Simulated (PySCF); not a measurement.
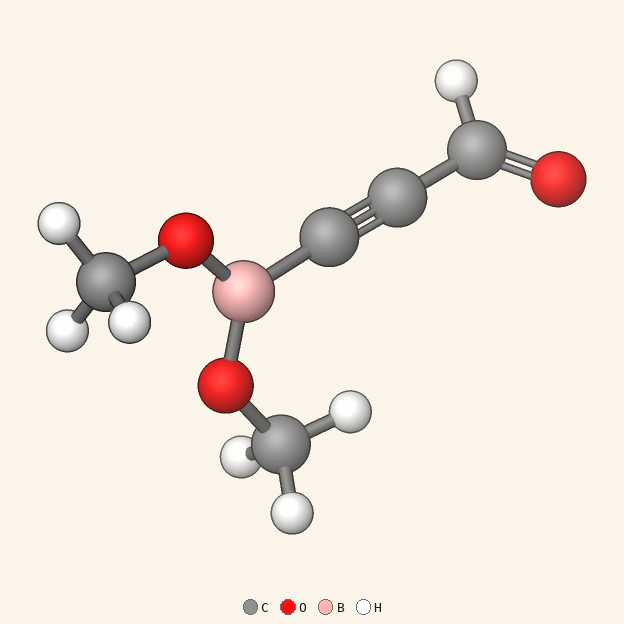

The computed structure is the end point of a GFN2-xTB optimisation. No frequency run is at hand to confirm it as a minimum. Properties computed with PBE0/def2-SVPD, gas phase (PySCF 2.14.0). Excitations: vertical, linear response.

> Give the HOMO energy (Kohn–Sham orbital) at this level.

−8.13 eV.

> Give the mean static polarisability at this level.

87.1 bohr³.

> What is the lowest vertical singlet excitation?

3.68 eV.

> What is the HOMO–LUMO gap?

5.79 eV.

The geometry is semi-empirical. Around B such bond lengths and angles can be off by a tenth of an ångström or more and by several degrees, and values that hang on the shape move with them.

Run time: the TDDFT PBE0/def2-SVPD run behind this (16 atoms in its input) took 55 s (wall time) on one thread of Arm Neoverse V1, with a peak memory of 0.98 GiB. The host was shared, so the time is rough.
